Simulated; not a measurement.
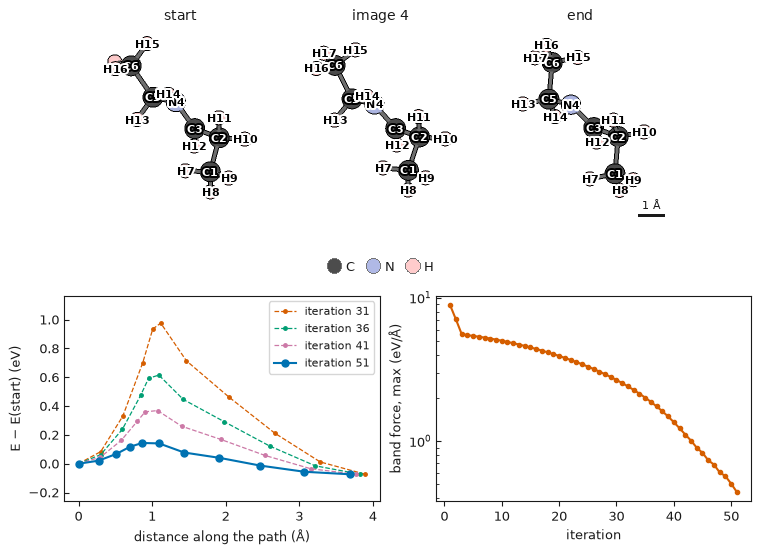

A search for the minimum-energy path of C5H11N by the nudged elastic band. Images are numbered from 0 (start) to 10 (end). The plot follows the band through its iterations. A ball-and-stick model, seen from a free direction.

All numbers below come from RKS PBE0-D4/STO-3G. Set-up: 9 movable images; climbing image; force threshold 0.05 eV/Å; iteration limit 51; optimiser FIRE; largest step 0.02 Å; starting path through a guess of the saddle point.

### Did the band converge, and can the barrier be trusted?

The result isn't final. The band hadn't converged when the run stopped after 51 iterations. The largest component of the band force went from 8.9 to 0.44 eV/Å. The barrier read from it is provisional: over the last two iterations the highest image moved from 0.178 eV to 0.144 eV. The step length is far from the usual. The first iteration put the highest image at 6.994 eV. Forward barrier 0.144 eV, backward barrier 0.217 eV, with image 4 at the top; the reaction energy is −0.073 eV. Images 4 and 5 are nearly level, so the maximum lies between them.

Limits of the set-up: STO-3G is a minimal basis, so the numbers are rough.

The PBE0-D4/STO-3G path search behind this (17 atoms in its input) lasted 25 min of wall time on one thread of Arm Neoverse V1, with a peak memory of 0.12 GiB. Command: `dft run input.yaml --threads 1 --pin off --max-ram 2048MiB --backend cpu --events-out ev --progress --plain --runs-dir out`. The host was shared, so the time is rough. The program was a development build.
